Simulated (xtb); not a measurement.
C3H6F2O: geometry relaxation (part 1 of 5)

C3H6F2O, SMILES CCOC(F)F, computed with GFN2-xTB (xtb 6.7.1).

The geometry comes from this level: PBE0-D4/def2-TZVP.

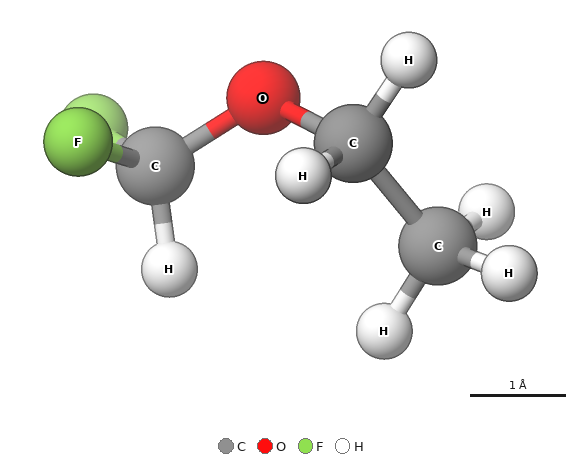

Figure 1. The starting structure (ball-and-stick view, seen at a tilt). Bond lengths as drawn: C–C 1.51 Å, C–F 1.34 to 1.36 Å, C–H 1.09 to 1.10 Å and C–O 1.35 to 1.43 Å.

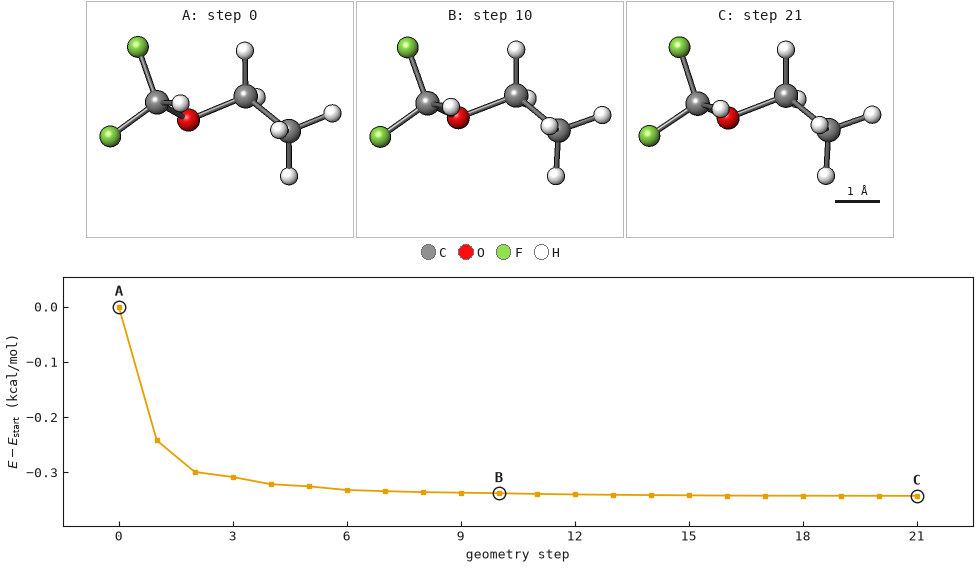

Figure 2. Frames of the relaxation (ball-and-stick view, seen at a tilt) above the curves, on which the letters mark them (steps are counted from 0).

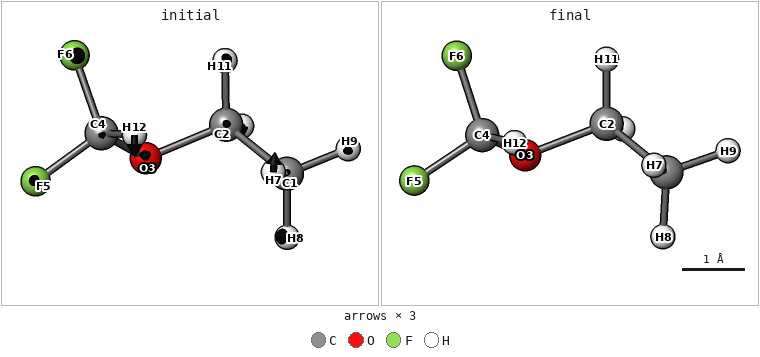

Figure 3. Before (left) and after (right) the relaxation, at one scale (ball-and-stick view, seen at a tilt). The black arrows give the displacements, magnified 3 times. The energy falls by 0.34 kcal/mol in 21 geometry steps. The largest moves after the best rigid fit, 0.13 Å, are those of F6 and H12. By element the largest moves are H 0.13 Å, F 0.13 Å, O 0.06 Å, C 0.03 Å. Distances before and after: C1–C2 1.511 → 1.523 Å, C4–H12 1.097 → 1.108 Å, C1–H7 1.092 → 1.087 Å, O3–C4 1.348 → 1.343 Å. (Atoms are counted from 1 in the order of the input.)

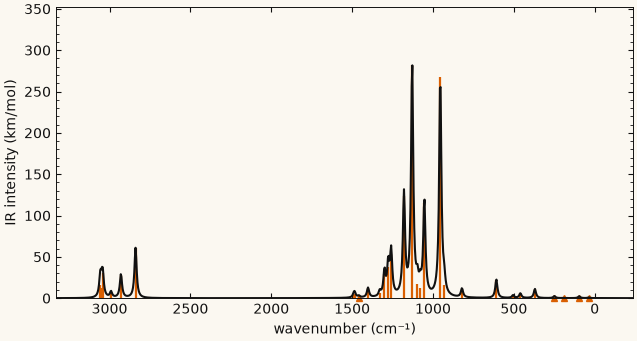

Figure 4. Harmonic infrared spectrum, unscaled: sticks (degenerate modes added up, dark ones marked on the axis) with a Lorentzian envelope of 16 cm⁻¹ full width, scaled to the tallest stick. 30 modes from 36 to 3058 cm⁻¹, none imaginary. The strongest line is at 1129 cm⁻¹ (282 km/mol).

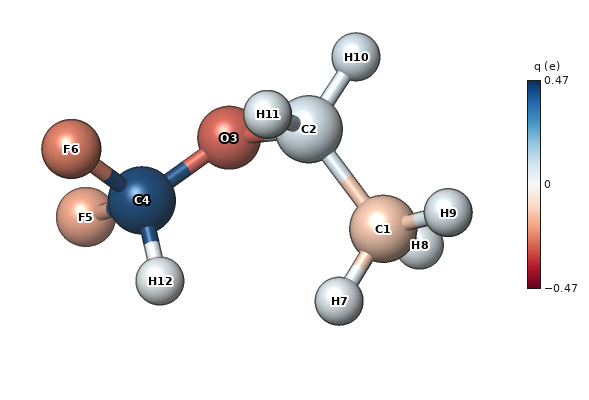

Figure 5. Mulliken charges, as the colour of each atom (ball-and-stick view, seen at a tilt; atoms are numbered from 1 in the order of the input). By element: C −0.12 to +0.45, O −0.29, F −0.24 to −0.20 and H +0.04 to +0.08 e.

The input that produced these results follows, with the program's output.

Input (mol.xyz):
```
12
C3H6F2O
C      0.637200    -1.054400    -0.918300
C      0.852900    -0.055200     0.194600
O      0.035200     1.106700     0.039700
C     -1.206500     0.997700     0.552600
F     -1.922100     2.034700     0.102000
F     -1.181900     1.084700     1.911800
H     -0.377100    -1.459600    -0.914300
H      0.817600    -0.590200    -1.889300
H      1.328600    -1.892300    -0.802200
H      1.876400     0.320300     0.183400
H      0.679200    -0.500200     1.179400
H     -1.721400     0.062600     0.299600
```

Launch command:
```bash
xtb mol.xyz --gfn 2 --ohess vtight > mol.out
```

The program's output:
```
* xtb version 6.7.1
   ID    Z sym.   atoms
    1    6 C      1, 2, 4
    2    8 O      3
    3    9 F      5, 6
    4    1 H      7-12

           -------------------------------------------------
          |                Calculation Setup                |
           -------------------------------------------------

          program call               : xtb mol.xyz --gfn 2 --ohess vtight
          coordinate file            : mol.xyz
          omp threads                :                     1

           -------------------------------------------------
          |                 G F N 2 - x T B                 |
           -------------------------------------------------

      * Hamiltonian:
        H0-scaling (s, p, d)           1.850000    2.230000    2.230000
        zeta-weighting                 0.500000
      * Dispersion:
        s8                             2.700000
        a1                             0.520000
        a2                             5.000000
        s9                             5.000000
      * Repulsion:
        kExp                           1.500000    1.000000
        rExp                           1.000000
      * Coulomb:
        alpha                          2.000000
        third order                    shell-resolved
        anisotropic                    true
        a3                             3.000000
        a5                             4.000000
        cn-shift                       1.200000
        cn-exp                         4.000000
        max-rad                        5.000000

          ...................................................
          :                      SETUP                      :
          :.................................................:
          :  # basis functions                  30          :
          :  # atomic orbitals                  30          :
          :  # shells                           18          :
          :  # electrons                        38          :
          :  max. iterations                   250          :
          :  Hamiltonian                  GFN2-xTB          :
          :  restarted?                      false          :
          :  GBSA solvation                  false          :
          :  PC potential                    false          :
          :  electronic temp.          300.0000000     K    :
          :  accuracy                    1.0000000          :
          :  -> integral cutoff          0.2500000E+02      :
          :  -> integral neglect         0.1000000E-07      :
          :  -> SCF convergence          0.1000000E-05 Eh   :
          :  -> wf. convergence          0.1000000E-03 e    :
          :  Broyden damping             0.4000000          :
          :  net charge                          0          :
          :  unpaired electrons                  0          :
          ...................................................

 iter      E             dE          RMSdq      gap      omega  full diag
   1    -23.1062628 -0.231063E+02  0.452E+00   12.17       0.0  T
   2    -23.1676709 -0.614080E-01  0.233E+00   11.84       1.0  T
   3    -23.1690622 -0.139139E-02  0.112E+00   11.96       1.0  T
   4    -23.1695077 -0.445438E-03  0.128E-01   11.96       1.0  T
   5    -23.1695211 -0.134242E-04  0.620E-02   11.97       1.0  T
   6    -23.1695225 -0.134448E-05  0.117E-02   11.98       2.5  T
   7    -23.1695226 -0.164784E-06  0.351E-03   11.98       8.2  T
   8    -23.1695226 -0.124374E-07  0.160E-03   11.98      18.0  T
   9    -23.1695226 -0.173053E-08  0.277E-04   11.98     104.3  T
  10    -23.1695226 -0.139519E-09  0.806E-05   11.98     358.1  T

   *** convergence criteria satisfied after 10 iterations ***

         #    Occupation            Energy/Eh            Energy/eV
      -------------------------------------------------------------
         1        2.0000           -0.8604568             -23.4142
       ...           ...                  ...                  ...
        13        2.0000           -0.5265090             -14.3270
        14        2.0000           -0.5203845             -14.1604
        15        2.0000           -0.5152180             -14.0198
        16        2.0000           -0.4987817             -13.5725
        17        2.0000           -0.4904953             -13.3471
        18        2.0000           -0.4661741             -12.6852
        19        2.0000           -0.4557181             -12.4007 (HOMO)
        20                         -0.0156272              -0.4252 (LUMO)
        21                          0.0535289               1.4566
        22                          0.0870064               2.3676
        23                          0.0899548               2.4478
        24                          0.1059463               2.8829
       ...                                ...                  ...
        30                          0.2719696               7.4007
      -------------------------------------------------------------
                  HL-Gap            0.4400909 Eh           11.9755 eV
             Fermi-level           -0.2356726 Eh           -6.4130 eV

 SCC (total)                   0 d,  0 h,  0 min,  0.007 sec
 SCC setup                      ...        0 min,  0.000 sec (  1.358%)
 Dispersion                     ...        0 min,  0.000 sec (  0.791%)
 classical contributions        ...        0 min,  0.000 sec (  0.298%)
 integral evaluation            ...        0 min,  0.001 sec ( 13.568%)
 iterations                     ...        0 min,  0.004 sec ( 51.227%)
 molecular gradient             ...        0 min,  0.002 sec ( 30.750%)
 printout                       ...        0 min,  0.000 sec (  1.843%)

         :::::::::::::::::::::::::::::::::::::::::::::::::::::
         ::                     SUMMARY                     ::
         :::::::::::::::::::::::::::::::::::::::::::::::::::::
         :: total energy             -23.017592316092 Eh    ::
         :: gradient norm              0.018715883577 Eh/a0 ::
         :: HOMO-LUMO gap             11.975482821359 eV    ::
         ::.................................................::
         :: SCC energy               -23.169518166137 Eh    ::
         :: -> isotropic ES            0.048310566408 Eh    ::
         :: -> anisotropic ES          0.000302935103 Eh    ::
         :: -> anisotropic XC         -0.011003715615 Eh    ::
         :: -> dispersion             -0.005473529686 Eh    ::
         :: repulsion energy           0.151925850045 Eh    ::
         :: add. restraining           0.000000000000 Eh    ::
         :: total charge               0.000000000000 e     ::
         :::::::::::::::::::::::::::::::::::::::::::::::::::::

      -----------------------------------------------------------
     |                   =====================                   |
     |                        A N C O P T                        |
     |                   =====================                   |
     |               Approximate Normal Coordinate               |
     |                Rational Function Optimizer                |
      -----------------------------------------------------------
      -----------------------------------------------------------
     |                   =====================                   |
     |                        A N C O P T                        |
     |                   =====================                   |
     |               Approximate Normal Coordinate               |
     |                Rational Function Optimizer                |
      -----------------------------------------------------------

          ...................................................
          :                      SETUP                      :
          :.................................................:
          :   optimization level         verytight          :
          :   max. optcycles                   240          :
          :   ANC micro-cycles                  20          :
          :   degrees of freedom                30          :
          :.................................................:
          :   RF solver                   davidson          :
          :   write xtbopt.log                true          :
          :   linear?                        false          :
          :   energy convergence         0.1000000E-06 Eh   :
          :   grad. convergence          0.2000000E-03 Eh/α :
          :   maxmium RF displ.          1.0000000          :
          :   Hlow (freq-cutoff)         0.1000000E-01      :
          :   Hmax (freq-cutoff)         5.0000000          :
          :   S6 in model hess.         20.0000000          :
          ...................................................

generating ANC from exact Hessian ...
Using Lindh-Hessian (1995)
 Shifting diagonal of input Hessian by    5.2756357366018428E-003
 Lowest  eigenvalues of input Hessian
    0.000000    0.000000    0.000000    0.000000    0.000000    0.000000
    0.010000    0.013478    0.015213    0.031782    0.045137    0.052577
    0.064119    0.077566    0.081233    0.101247    0.112055    0.135002
 Highest eigenvalues
    1.177305    1.256232    1.358150    1.409039    1.732191    1.822049

........................................................................
.............................. CYCLE    1 ..............................
........................................................................

 iter      E             dE          RMSdq      gap      omega  full diag
   1    -23.1695226 -0.231695E+02  0.250E-05   11.98       0.0  T
   2    -23.1695226 -0.600409E-12  0.153E-05   11.98    1887.7  T
   3    -23.1695226 -0.238032E-12  0.485E-06   11.98    5956.9  T
     SCC iter.                  ...        0 min,  0.001 sec
     gradient                   ...        0 min,  0.002 sec
 * total energy  :   -23.0175923 Eh     change       -0.2814815E-10 Eh
   gradient norm :     0.0187155 Eh/α   predicted     0.0000000E+00 (-100.00%)
   displ. norm   :     0.0563975 α      lambda       -0.5638244E-03
   maximum displ.:     0.0268704 α      in ANC's #4, #1, #18, ...

........................................................................
.............................. CYCLE    2 ..............................
........................................................................

 iter      E             dE          RMSdq      gap      omega  full diag
   1    -23.1692414 -0.231692E+02  0.716E-02   11.89       0.0  T
   2    -23.1692423 -0.939864E-06  0.415E-02   11.89       1.0  T
   3    -23.1692424 -0.128036E-06  0.431E-03   11.89       6.7  T
   4    -23.1692425 -0.255570E-07  0.166E-03   11.89      17.4  T
   5    -23.1692425 -0.215175E-08  0.621E-04   11.89      46.5  T
   6    -23.1692425 -0.252726E-09  0.180E-04   11.89     160.6  T
     SCC iter.                  ...        0 min,  0.002 sec
     gradient                   ...        0 min,  0.002 sec
 * total energy  :   -23.0179780 Eh     change       -0.3856403E-03 Eh
   gradient norm :     0.0086114 Eh/α   predicted    -0.2828105E-03 ( -26.66%)
   displ. norm   :     0.0524944 α      lambda       -0.1608242E-03
   maximum displ.:     0.0341032 α      in ANC's #1, #4, #3, ...

........................................................................
.............................. CYCLE    3 ..............................
........................................................................
```

The xtb run behind this (12 atoms in its input) took 0.53 s of wall time on one thread of Intel Xeon Platinum 8259CL (Skylake/Cascade Lake). The host was shared with other jobs.
